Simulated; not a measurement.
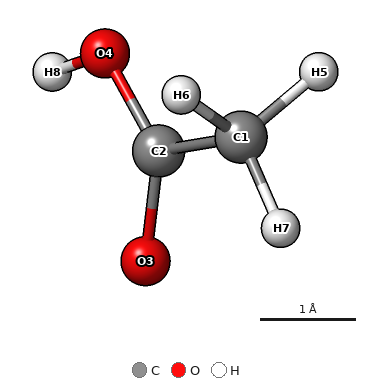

The input geometry (ball-and-stick view, seen at a tilt; atoms are numbered from 1 in the order of the input). Bond lengths as drawn: C–C 1.48 Å, C–H 1.10 to 1.11 Å, C–O 1.25 to 1.28 Å and H–O 0.98 Å.

**C$_{2}$H$_{4}$O$_{2}$ (charge +1): single-point calculation**

System: C$_{2}$H$_{4}$O$_{2}$, charge +1, multiplicity 2.
Method: PBE/def2-TZVP, UKS.

The geometry was optimised with r2SCAN/def2-SVP.

## Log
```
Functional definition: PBE
  name "PBE"
  parameter kappa = 0.804
  parameter beta = 0.06672455060314922
  exchange = pbe_x(kappa = kappa, mu = beta*pi^2/3)
  correlation = pbe_c(beta = beta)
838 factors; their error is unknown
mean field evaluation 1: about -6205.6000 eV, gradient 6.1e1 eV
mean field evaluation 2: about -6179.7854 eV, gradient 9.7e1 eV
mean field evaluation 4: about -6218.5913 eV, gradient 1.2e1 eV
mean field evaluation 8: about -6219.1777 eV, gradient 1.6e-1 eV
mean field evaluation 16: about -6219.1517 eV, gradient 3.2e-4 eV
mean field -6219.15170368 eV, -228.5496096177 hartree, gradient 4.5e-6 eV, S^2 0.753045; 1 other end points of the search recorded, 0 dependent functions left out
reference -6219.15173312 eV, -228.5496106999 hartree; 16, 15 occupied and 132, 133 virtual orbitals, 838 factors
Total energy: -6219.15173312 eV, -228.5496106999 hartree
```

This output came from the following input.

## The input
```yaml
crystal:
  periodic: [false, false, false]
  atoms:
    - {symbol: C, position_ang: [-0.001404, 0.944336, -0.240153]}
    - {symbol: C, position_ang: [0.199456, -0.471233, 0.155553]}
    - {symbol: O, position_ang: [1.368799, -0.803457, 0.447431]}
    - {symbol: O, position_ang: [-0.790898, -1.289294, 0.186801]}
    - {symbol: H, position_ang: [-0.419414, 0.927822, -1.264177]}
    - {symbol: H, position_ang: [-0.728090, 1.370107, 0.476968]}
    - {symbol: H, position_ang: [0.931838, 1.526589, -0.222710]}
    - {symbol: H, position_ang: [-0.560287, -2.204970, 0.460087]}
basis:
  gaussian: {orbitals: def2-TZVP}
total_charge: 1
magnetization: {spin_polarized: true, initial_magnetization: 1}
hamiltonian: {xc: pbe}
```

Command:
```bash
dft run in.yaml --threads 1 --pin off --max-ram 3480MiB --events-out events.jsonl --progress --plain --runs-dir runs
```

## Key numbers

- outcome: converged
- total energy: −228.549611 hartree
- basis functions: 148
- ⟨S²⟩: 0.753
- SCF solution under orbital rotations: stable
- hardware: 1 thread of Arm Neoverse V1, 24 GiB of memory available, shared host
- wall time: 6 s
- peak memory: 0.17 GiB
